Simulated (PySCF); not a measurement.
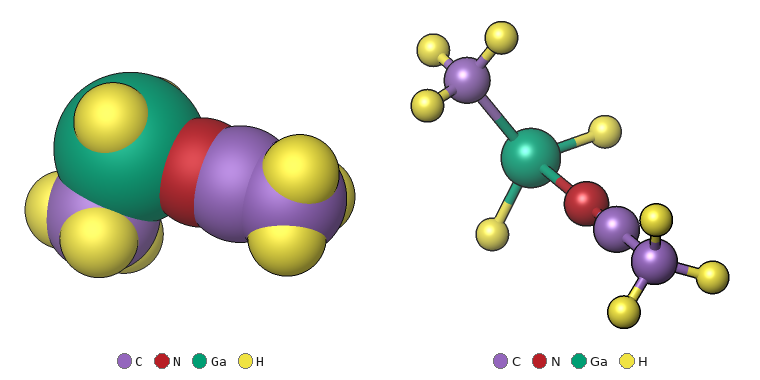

Two views of one molecule.

The computed structure is the end point of a PBE0-D3(BJ)/def2-SVP optimisation. No frequency run is at hand to confirm it as a minimum.

Give the formula.

Answer. C₃H₈GaN, 13 atoms: 3 carbon, 8 hydrogen, 1 gallium and 1 nitrogen.

Count the bonded pairs by element.

Answer. 6 C–H, 2 Ga–H, 1 C–C, 1 C–N, 1 Ga–N, 1 C–Ga.

Give a SMILES string for it.

Answer. CC#[N+][GaH2-][CH3]

Time and hardware: the PBE0-D3(BJ)/def2-SVP geometry optimisation behind this (13 atoms in its input) took 38 s of wall time on one thread of Arm Neoverse V1, with a peak memory of 0.53 GiB. The host was shared, so the time is rough.
